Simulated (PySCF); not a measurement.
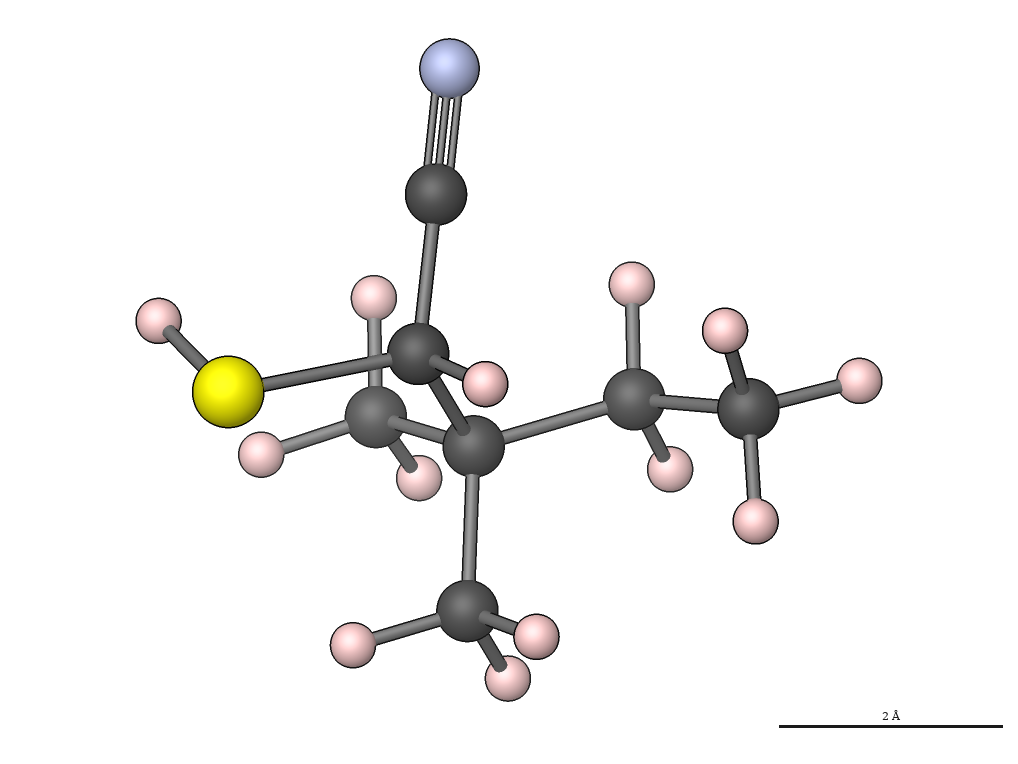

Rendered structure (ball-and-stick style). Double and triple bonds are drawn as two and three sticks. Colours: carbon dark grey, sulfur yellow, nitrogen light blue, hydrogen pink.

Computed geometry: PBE0-D3(BJ)/def2-SVP optimisation. No frequency run is at hand to confirm it as a minimum.

What does the picture show?

Formula C₇H₁₃NS. SMILES: `CCC(C)(C)[C@H](S)C#N`. It has no ring. Among its groups: nitrile, thiol. This geometry has C1 symmetry. Coordination: 6 C tetrahedral; 1 S bent; 1 C linear.

More results for the same structure follow; atom numbers are the same in all pictures, views and colours differ.

## Geometry

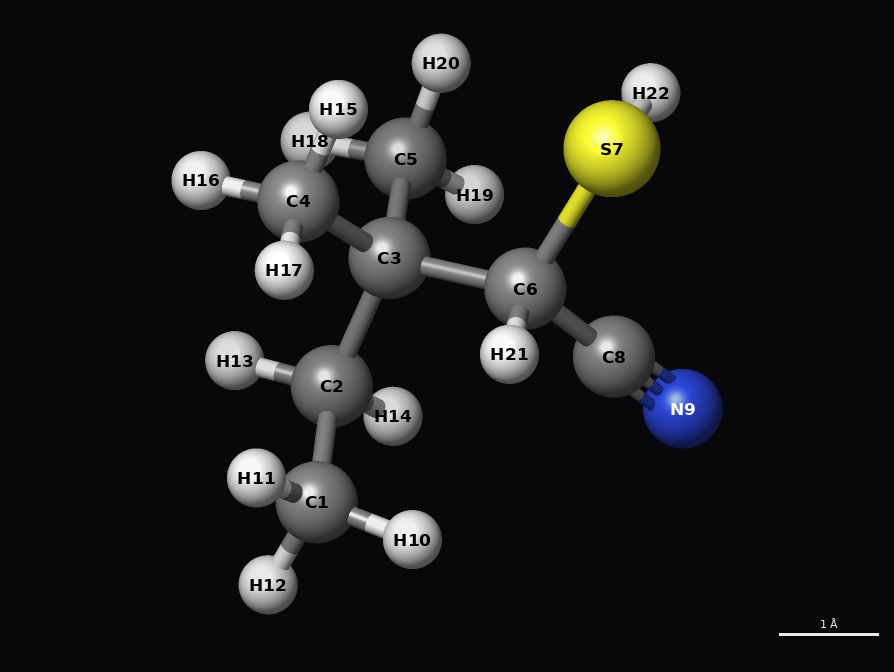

No frequency run is at hand to confirm it as a minimum.

Give the bond lengths. Leave out bonds to hydrogen.

```tsv
bond	length (Å)	order
C1–C2	1.521	single
C2–C3	1.544	single
C3–C4	1.528	single
C3–C5	1.527	single
C3–C6	1.556	single
C6–S7	1.835	single
C6–C8	1.458	single
C8–N9	1.158	triple
```

## Electronic properties

No frequency run is at hand to confirm it as a minimum. Level of theory: PBE0/pcSseg-1 in methanol (IEF-PCM) (PySCF 2.14.0).

Computed properties:

- dipole moment: 4.49 D
- HOMO energy (Kohn–Sham orbital): −7.35 eV
- LUMO energy (Kohn–Sham orbital): −0.14 eV
- HOMO–LUMO gap: 7.21 eV

## Charges

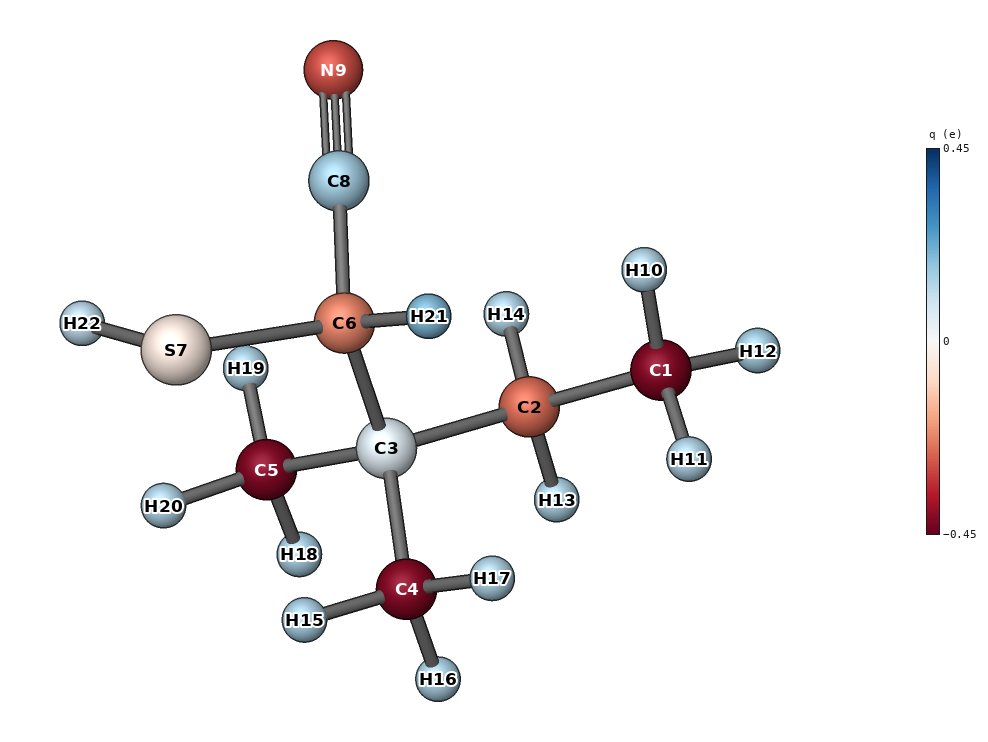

Atoms are coloured by their IAO charges. No frequency run is at hand to confirm it as a minimum. Method: PBE0/pcSseg-1 in chloroform (IEF-PCM) (PySCF 2.14.0).

Which atom carries the highest charge (most positive or least negative)?

H21 (0.20 e).

And the lowest?

C1, C5 (−0.42 e).

List the IAO charges.

| atom | value (e) |
| --- | --- |
| C1 | −0.42 |
| C2 | −0.25 |
| C3 | 0.06 |
| C4 | −0.41 |
| C5 | −0.42 |
| C6 | −0.22 |
| S7 | −0.04 |
| C8 | 0.15 |
| N9 | −0.29 |
| H10 | 0.13 |
| H11 | 0.14 |
| H12 | 0.15 |
| H13 | 0.14 |
| H14 | 0.13 |
| H15 | 0.14 |
| H16 | 0.14 |
| H17 | 0.14 |
| H18 | 0.15 |
| H19 | 0.14 |
| H20 | 0.14 |
| H21 | 0.20 |
| H22 | 0.12 |

## Quadrupole coupling

No frequency run is at hand to confirm it as a minimum. Electric field gradients from the ground-state density, PBE0/pcSseg-1 in chloroform (IEF-PCM) (PySCF 2.14.0), non-relativistic apart from any core potentials.

Give the largest field-gradient component, the quadrupole coupling constant and the asymmetry for 33S at S7 (Q = −67.81 mb), 14N at N9 (Q = 20.44 mb).

```csv
atom,V_zz (a.u.),e²qQ/h (MHz),η
S7,−2.959,47.1,0.66
N9,−0.876,−4.21,0.02
```

## NMR shielding

The questions are on isotropic NMR shieldings of the H atoms. No frequency run is at hand to confirm it as a minimum. Level of theory: GIAO PBE0/pcSseg-1 NMR shielding, non-relativistic, IEF-PCM methanol (PySCF 2.14.0).

Which H atom is the most shielded (lowest chemical shift)?

H16 (30.64 ppm).

Which H atom is the least shielded (highest chemical shift)?

H21 (27.99 ppm).

How wide is the range of H shifts?

2.65 ppm.

List the isotropic NMR shieldings of the H atoms.

```
atom  σ (ppm)
 H10    30.40
 H11    30.26
 H12    30.22
 H13    29.87
 H14    29.67
 H15    29.66
 H16    30.64
 H17    30.23
 H18    30.42
 H19    30.31
 H20    29.98
 H21    27.99
 H22    28.28
```

Wall-clock times with 22 atoms in the input: PBE0/pcSseg-1 NMR shielding (2 runs), 56 to 65 s each; PBE0-D3(BJ)/def2-SVP geometry optimisation, 2.6 min. They ran on one thread (processor not recorded). The times give a sense of scale, and aren't a controlled comparison.
